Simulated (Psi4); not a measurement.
**NSF$_{3}$: energy and gradient calculation**

NSF$_{3}$, multiplicity 3, computed with B3LYP/6-31G*, UKS (Psi4 1.11).

The geometry is that of the parent species in another charge or spin state. The geometry comes from this level: PBE0-D4/def2-TZVP.

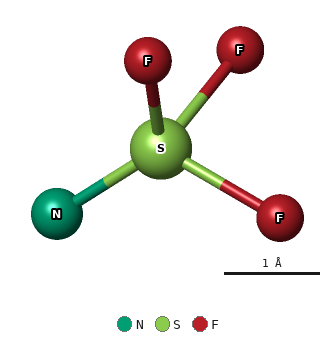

Figure 1. The input geometry (ball-and-stick view, seen at a tilt).

### The input (job.py)
```python
import psi4

psi4.set_memory('1600 MB')
psi4.set_num_threads(1)
psi4.set_output_file('f3ns.out', False)

with open('f3ns.xyz') as f:
    atoms = ''.join(f.readlines()[2:])
mol = psi4.geometry('0 3\n' + atoms + 'symmetry c1\nno_reorient\nno_com')

psi4.set_options({
    'reference': 'uks',
    'puream': True,
    'e_convergence': 1e-09,
    'd_convergence': 1e-08,
    'scf_type': 'pk',
    'dft_radial_points': 99,
    'dft_spherical_points': 590,
    'maxiter': 100,
})

energy_value, wavefunction = psi4.gradient('b3lyp/6-31G*', molecule=mol, return_wfn=True)
psi4.oeprop(wavefunction, 'QUADRUPOLE', 'WIBERG_LOWDIN_INDICES', 'DIPOLE', title='B3LYP')
print('gradient / Eh bohr^-1')
print(energy_value.np.round(6))
print(f'energy = {wavefunction.energy():.10f} Eh')
```

### File f3ns.xyz
```
5
F3NS
N     -0.349630    -0.004150     1.591380
S     -0.047340    -0.000560     0.215490
F      1.023370    -0.939300    -0.408980
F     -1.108620    -0.317610    -0.875740
F      0.482210     1.261610    -0.522150
```

Command:
```bash
python job.py
```

### The program's output
```
Psi4 1.11 release

gradient() will perform analytic gradient computation.

   => Loading Basis Set <=

    Name: 6-31G*
    Role: ORBITAL
    Keyword: BASIS

         ---------------------------------------------------------
                                   SCF
                              UKS Reference
                        1 Threads,   1525 MiB Core
         ---------------------------------------------------------

  ==> Geometry <==

    Molecular point group: c1
    Full point group: C1

    Geometry (in Angstrom), charge = 0, multiplicity = 3:

       Center              X                  Y                   Z               Mass
    ------------   -----------------  -----------------  -----------------  -----------------
         N           -0.349630000000    -0.004150000000     1.591380000000    14.003074004430
         S           -0.047340000000    -0.000560000000     0.215490000000    31.972071174400
         F            1.023370000000    -0.939300000000    -0.408980000000    18.998403162730
         F           -1.108620000000    -0.317610000000    -0.875740000000    18.998403162730
         F            0.482210000000     1.261610000000    -0.522150000000    18.998403162730

  Running in c1 symmetry.

  Rotational constants: A =      0.17230  B =      0.15420  C =      0.15420 [cm^-1]
  Rotational constants: A =   5165.56472  B =   4622.85458  C =   4622.81821 [MHz]
  Nuclear repulsion =  284.226728899419868

  Charge       = 0
  Multiplicity = 3
  Electrons    = 50
  Nalpha       = 26
  Nbeta        = 24

  ==> Algorithm <==

  SCF Algorithm Type is PK.
  DIIS enabled.
  MOM disabled.
  Fractional occupation disabled.
  Guess Type is SAD.
  Energy threshold   = 1.00e-09
  Density threshold  = 1.00e-08
  Integral threshold = 1.00e-12

  ==> Primary Basis <==

  Basis Set: 6-31G*
    Blend: 6-31G*
    Number of shells: 32
    Number of basis functions: 74
    Number of Cartesian functions: 79
    Spherical Harmonics?: true
    Max angular momentum: 2

  ==> DFT Potential <==

   => LibXC <=

    Version 7.1.2

   => Composite Functional: B3LYP <=

    B3LYP Hyb-GGA Exchange-Correlation Functional

    Deriv               =              1
    GGA                 =           TRUE
    Meta                =          FALSE

    Exchange Hybrid     =           TRUE
    MP2 Hybrid          =          FALSE

   => Exchange Functionals <=

    0.0800   Slater exchange
    0.7200         Becke 88

   => Exact (HF) Exchange <=

    0.2000               HF

   => Correlation Functionals <=

    0.1900   Vosko, Wilk & Nusair (VWN5_RPA)
    0.8100   Lee, Yang & Parr

   => LibXC Density Thresholds  <==

    XC_HYB_GGA_XC_B3LYP:  1.00E-15

   => Molecular Quadrature <=

    Radial Scheme          =       TREUTLER
    Pruning Scheme         =           NONE
    Nuclear Scheme         =       TREUTLER

    Blocking Scheme        =         OCTREE
    BS radius alpha        =              1
    Pruning alpha          =              1
    Radial Points          =             99
    Spherical Points       =            590
    Total Points           =         278111
    Total Blocks           =           2092
    Max Points             =            256
    Max Functions          =             72
    Weights Tolerance      =       1.00E-15

  ==> Integral Setup <==

  Using in-core PK algorithm.
   Calculation information:
      Number of atoms:                   5
      Number of AO shells:              32
      Number of primitives:             87
      Number of atomic orbitals:        79
      Number of basis functions:        74

      Integral cutoff                 1.00e-12
      Number of threads:                 1

  Performing in-core PK
  Using 7703400 doubles for integral storage.
  We computed 129832 shell quartets total.
  Whereas there are 139656 unique shell quartets.

  ==> DiskJK: Disk-Based J/K Matrices <==

    J tasked:                  Yes
    K tasked:                  Yes
    wK tasked:                  No
    Memory [MiB]:              630
    Schwarz Cutoff:          1E-12

  Cached 100.0% of DFT collocation blocks in 0.501 [GiB].

  Minimum eigenvalue in the overlap matrix is 1.6106886922E-02.
  Reciprocal condition number of the overlap matrix is 4.4260251660E-03.
    Using symmetric orthogonalization.

  ==> Pre-Iterations <==

  SCF Guess: Superposition of Atomic Densities via on-the-fly atomic UHF (no occupation information).

   -------------------------
    Irrep   Nso     Nmo
   -------------------------
     A         74      74
   -------------------------
    Total      74      74
   -------------------------

  ==> Iterations <==

                        Total Energy        Delta E     RMS |[F,P]|

   @UKS iter SAD:  -752.60496315202340   -7.52605e+02   0.00000e+00
   @UKS iter   1:  -751.86601972461688    7.38943e-01   9.58406e-03 ADIIS/DIIS
   @UKS iter   2:  -751.44266313709386    4.23357e-01   1.54536e-02 ADIIS/DIIS
   @UKS iter   3:  -752.05786377614118   -6.15201e-01   3.02513e-03 ADIIS/DIIS
   @UKS iter   4:  -752.07323546963949   -1.53717e-02   1.37238e-03 ADIIS/DIIS
   @UKS iter   5:  -752.07704576912681   -3.81030e-03   2.72358e-04 ADIIS/DIIS
   @UKS iter   6:  -752.07727921859828   -2.33449e-04   9.67289e-05 DIIS
   @UKS iter   7:  -752.07729755825949   -1.83397e-05   6.71946e-05 DIIS
   @UKS iter   8:  -752.07730922626104   -1.16680e-05   9.77203e-06 DIIS
   @UKS iter   9:  -752.07730974729782   -5.21037e-07   3.03363e-06 DIIS
[... 38 lines of further cycles ...]
   @UKS iter  48:  -752.07730716421372   -6.13513e-08   1.54823e-05 DIIS
   @UKS iter  49:  -752.07730809479619   -9.30582e-07   1.20040e-07 DIIS
   @UKS iter  50:  -752.07730808036013    1.44361e-08   5.07418e-07 DIIS
   @UKS iter  51:  -752.07730796247301    1.17887e-07   4.22452e-06 DIIS
   @UKS iter  52:  -752.07730800735544   -4.48824e-08   2.31369e-06 DIIS
   @UKS iter  53:  -752.07730802114145   -1.37860e-08   1.23828e-06 DIIS
   @UKS iter  54:  -752.07730802653839   -5.39694e-09   3.13486e-08 DIIS
   @UKS iter  55:  -752.07730802653555    2.84217e-12   3.85083e-08 DIIS
   @UKS iter  56:  -752.07730802653532    2.27374e-13   3.13106e-08 DIIS
   @UKS iter  57:  -752.07730802653464    6.82121e-13   4.76348e-09 DIIS
  Energy and wave function converged.

  ==> Post-Iterations <==

   Electrons on quadrature grid:
      Nalpha   =   26.0000003867 ; deviation = 3.867e-07
      Nbeta    =   24.0000003792 ; deviation = 3.792e-07
      Ntotal   =   50.0000007659 ; deviation = 7.659e-07

   @Spin Contamination Metric:   3.886281402E-03
   @S^2 Expected:                2.000000000E+00
   @S^2 Observed:                2.003886281E+00
   @S   Expected:                1.000000000E+00
   @S   Observed:                1.000000000E+00

    Orbital Energies [Eh]
    ---------------------

    Alpha Occupied:

       1A    -89.147201     2A    -24.754238     3A    -24.754096
       4A    -24.735571     5A    -14.405185     6A     -8.191248
       7A     -6.154009     8A     -6.152972     9A     -6.150790
      10A     -1.345360    11A     -1.263416    12A     -1.251848
      13A     -1.042475    14A     -0.735823    15A     -0.635387
      16A     -0.622957    17A     -0.543378    18A     -0.510550
      19A     -0.508062    20A     -0.474470    21A     -0.461723
      22A     -0.451648    23A     -0.443644    24A     -0.410253
      25A     -0.372642    26A     -0.119282

    Alpha Virtual:

      27A     -0.006029    28A      0.015935    29A      0.141555
      30A      0.268599    31A      0.293517    32A      0.302867
      33A      0.357619    34A      0.566059    35A      0.570541
      36A      0.584321    37A      0.711209    38A      0.737963
      39A      0.846046    40A      0.857683    41A      1.036268
      42A      1.083479    43A      1.130266    44A      1.130293
      45A      1.197752    46A      1.204982    47A      1.213587
      48A      1.270426    49A      1.396518    50A      1.398867
      51A      1.491375    52A      1.633681    53A      1.635437
      54A      1.650114    55A      1.650216    56A      1.702347
      57A      1.719816    58A      1.747960    59A      1.753154
      60A      1.793312    61A      1.801077    62A      1.920463
      63A      1.924500    64A      1.945471    65A      2.008708
      66A      2.011833    67A      2.072383    68A      2.141904
      69A      2.164421    70A      2.183030    71A      2.486213
      72A      2.645800    73A      2.826340    74A      2.834155

    Beta Occupied:

       1A    -89.142502     2A    -24.744758     3A    -24.744636
       4A    -24.728288     5A    -14.384922     6A     -8.184403
       7A     -6.148104     8A     -6.148034     9A     -6.146048
      10A     -1.323276    11A     -1.240672    12A     -1.232967
      13A     -0.983627    14A     -0.707676    15A     -0.602093
      16A     -0.602051    17A     -0.524709    18A     -0.496839
      19A     -0.494121    20A     -0.454226    21A     -0.450511
      22A     -0.433736    23A     -0.416405    24A     -0.350572

    Beta Virtual:

      25A     -0.256055    26A     -0.005851    27A      0.047366
      28A      0.062705    29A      0.161985    30A      0.278032
      31A      0.307361    32A      0.311881    33A      0.377502
      34A      0.591611    35A      0.595012    36A      0.601018
      37A      0.750485    38A      0.766850    39A      0.878865
      40A      0.879072    41A      1.053489    42A      1.106715
      43A      1.138314    44A      1.139244    45A      1.218289
      46A      1.222845    47A      1.240764    48A      1.276058
      49A      1.405671    50A      1.406480    51A      1.508834
      52A      1.648713    53A      1.649316    54A      1.691558
      55A      1.695665    56A      1.728378    57A      1.730647
      58A      1.752258    59A      1.758551    60A      1.796099
      61A      1.802936    62A      1.932331    63A      1.933434
      64A      1.947697    65A      2.020893    66A      2.025131
      67A      2.083916    68A      2.179700    69A      2.181230
      70A      2.195665    71A      2.510060    72A      2.669186
      73A      2.841025    74A      2.846976

    Final Occupation by Irrep:
              A
    DOCC [    24 ]
    SOCC [     2 ]
    NA   [    26 ]
    NB   [    24 ]

  @UKS Final Energy:  -752.07730802653464

   => Energetics <=

    Nuclear Repulsion Energy =            284.2267288994198680
    One-Electron Energy =               -1605.2621714432925728
    Two-Electron Energy =                 620.7673290515156168
    DFT Exchange-Correlation Energy =     -51.8091945341775357
    Empirical Dispersion Energy =           0.0000000000000000
    VV10 Nonlocal Energy =                  0.0000000000000000
    Total Energy =                       -752.0773080265346380

  UHF NO Occupations:
  HONO-2 :   24  A 1.9994111
  HONO-1 :   25  A 1.0000000
  HONO-0 :   26  A 1.0000000
  LUNO+0 :   27  A 0.0005889
  LUNO+1 :   28  A 0.0005229
  LUNO+2 :   29  A 0.0003561
  LUNO+3 :   30  A 0.0002031

Computation Completed

Properties will be evaluated at   0.000000,   0.000000,   0.000000 [a0]

Properties computed using the SCF density matrix

 Multipole Moments:

 ------------------------------------------------------------------------------------
     Multipole            Electronic (a.u.)      Nuclear  (a.u.)        Total (a.u.)
 ------------------------------------------------------------------------------------

 L = 1.  Multiply by 2.5417464519 to convert [e a0] to [Debye]
 Dipole X            :         -0.6788937            0.6950224            0.0161287
 Dipole Y            :         -0.0532492            0.0081069           -0.0451423
 Dipole Z            :          3.0315191           -3.1640251           -0.1325060
 Magnitude           :                                                    0.1409106

 ------------------------------------------------------------------------------------

	total time  =         38 seconds =       0.63 minutes

         ------------------------------------------------------------
                                   SCF GRAD
         ------------------------------------------------------------

  ==> Geometry <==

    Molecular point group: c1
    Full point group: C1

    Geometry (in Angstrom), charge = 0, multiplicity = 3:

       Center              X                  Y                   Z               Mass
    ------------   -----------------  -----------------  -----------------  -----------------
         N           -0.349630000000    -0.004150000000     1.591380000000    14.003074004430
         S           -0.047340000000    -0.000560000000     0.215490000000    31.972071174400
         F            1.023370000000    -0.939300000000    -0.408980000000    18.998403162730
         F           -1.108620000000    -0.317610000000    -0.875740000000    18.998403162730
         F            0.482210000000     1.261610000000    -0.522150000000    18.998403162730

  Nuclear repulsion =  284.226728899419868

  ==> Basis Set <==

  Basis Set: 6-31G*
    Blend: 6-31G*
    Number of shells: 32
    Number of basis functions: 74
    Number of Cartesian functions: 79
    Spherical Harmonics?: true
    Max angular momentum: 2

  ==> DirectJKGrad: Integral-Direct SCF Gradients <==

    Gradient:                    1
    J tasked:                  Yes
    K tasked:                  Yes
    wK tasked:                  No
    Integrals threads:           1
    Schwarz Cutoff:          1E-12

  ==> DFT Potential <==

   => LibXC <=

    Version 7.1.2

   => Composite Functional: B3LYP <=

    B3LYP Hyb-GGA Exchange-Correlation Functional

    Deriv               =              1
    GGA                 =           TRUE
    Meta                =          FALSE

    Exchange Hybrid     =           TRUE
    MP2 Hybrid          =          FALSE

   => Exchange Functionals <=

    0.0800   Slater exchange
    0.7200         Becke 88

   => Exact (HF) Exchange <=

    0.2000               HF

   => Correlation Functionals <=

    0.1900   Vosko, Wilk & Nusair (VWN5_RPA)
    0.8100   Lee, Yang & Parr

   => LibXC Density Thresholds  <==

    XC_HYB_GGA_XC_B3LYP:  1.00E-15

   => Molecular Quadrature <=

    Radial Scheme          =       TREUTLER
    Pruning Scheme         =           NONE
    Nuclear Scheme         =       TREUTLER

    Blocking Scheme        =         OCTREE
    BS radius alpha        =              1
    Pruning alpha          =              1
    Radial Points          =             99
    Spherical Points       =            590
    Total Points           =         278111
    Total Blocks           =           2092
    Max Points             =            256
    Max Functions          =             72
    Weights Tolerance      =       1.00E-15

  -Total Gradient:
     Atom            X                  Y                   Z
    ------   -----------------  -----------------  -----------------
       1        0.051985432788     0.006430234152    -0.228997773851
       2       -0.014297123331    -0.004764594930     0.059047856031
       3       -0.092637671654     0.078103929164     0.036763484107
       4        0.096869103385     0.022777897835     0.078270790089
       5       -0.041885078056    -0.102547102862     0.054966173996

	total time  =          3 seconds =       0.05 minutes

Properties will be evaluated at   0.000000,   0.000000,   0.000000 [a0]

Properties computed using the B3LYP density matrix

 Multipole Moments:

 ------------------------------------------------------------------------------------
     Multipole            Electronic (a.u.)      Nuclear  (a.u.)        Total (a.u.)
 ------------------------------------------------------------------------------------

 L = 1.  Multiply by 2.5417464519 to convert [e a0] to [Debye]
 Dipole X            :         -0.6788937            0.6950224            0.0161287
 Dipole Y            :         -0.0532492            0.0081069           -0.0451423
 Dipole Z            :          3.0315191           -3.1640251           -0.1325060
 Magnitude           :                                                    0.1409106

 L = 2.  Multiply by 1.3450342976 to convert [e a0^2] to [Debye ang]
 Quadrupole XX       :       -107.4842113           83.8171899          -23.6670214
 Quadrupole XY       :         -0.3195036            0.0126621           -0.3068415
 Quadrupole XZ       :          5.5099961           -4.8321096            0.6778865
 Quadrupole YY       :       -107.1479391           82.7541034          -24.3938357
 Quadrupole YZ       :          0.1572225           -0.0579194            0.0993032
 Quadrupole ZZ       :       -131.1440463          104.7459003          -26.3981460
 Traceless XX        :          7.7745209           -6.6218746            1.1526463
 Traceless YY        :          8.1107932           -7.6849611            0.4258320
 Traceless ZZ        :        -15.8853141           14.3068357           -1.5784783

 ------------------------------------------------------------------------------------

  Wiberg Bond Indices using Orthogonal Lowdin Orbitals:

  Total Bond Index:
  Irrep: 1 Size: 5 x 5

                 1                   2                   3                   4                   5

    1     0.00000000000000     2.31297574116911     0.13690168347170     0.13686502525800     0.13078628489821
    2     2.31297574116911     0.00000000000000     1.15847205977750     1.15838573482444     1.14870741811753
    3     0.13690168347170     1.15847205977750     0.00000000000000     0.08282068497743     0.08646436645036
    4     0.13686502525800     1.15838573482444     0.08282068497743     0.00000000000000     0.08652603335221
    5     0.13078628489821     1.14870741811753     0.08646436645036     0.08652603335221     0.00000000000000

  Alpha Contribution:
  Irrep: 1 Size: 5 x 5

                 1                   2                   3                   4                   5

    1     0.00000000000000     1.32888275649887     0.06771905108663     0.06775445994983     0.07180535368068
    2     1.32888275649887     0.00000000000000     0.52294843657514     0.52305454121880     0.53592033503408
    3     0.06771905108663     0.52294843657514     0.00000000000000     0.03910382804252     0.03862738870637
    4     0.06775445994983     0.52305454121880     0.03910382804252     0.00000000000000     0.03862206180869
    5     0.07180535368068     0.53592033503408     0.03862738870637     0.03862206180869     0.00000000000000

  Beta Contribution:
  Irrep: 1 Size: 5 x 5

                 1                   2                   3                   4                   5

    1     0.00000000000000     0.98409298467025     0.06918263238508     0.06911056530817     0.05898093121753
    2     0.98409298467025     0.00000000000000     0.63552362320236     0.63533119360564     0.61278708308345
    3     0.06918263238508     0.63552362320236     0.00000000000000     0.04371685693492     0.04783697774398
    4     0.06911056530817     0.63533119360564     0.04371685693492     0.00000000000000     0.04790397154352
    5     0.05898093121753     0.61278708308345     0.04783697774398     0.04790397154352     0.00000000000000

  Atomic Valences:

 #  #
 Irrep: 1
      1:    2.717528734797033
      2:    5.778540953888578
      3:    1.464658794676993
      4:    1.464597478412083
      5:    1.452484102818296
```

### Standard output
```
gradient / Eh bohr^-1
[[ 0.051985  0.00643  -0.228998]
 [-0.014297 -0.004765  0.059048]
 [-0.092638  0.078104  0.036763]
 [ 0.096869  0.022778  0.078271]
 [-0.041885 -0.102547  0.054966]]
energy = -752.0773080265 Eh
```

### Key numbers

```csv
quantity,value
outcome,converged
total energy,−752.077308 hartree
basis functions,74
largest force,12.080 eV/Å
⟨S²⟩,2.004
dipole moment,0.36 D
hardware,"1 thread of Intel Xeon (Granite Rapids), 64 GiB of memory available, shared host"
wall time,44 s
peak memory,0.78 GiB
```
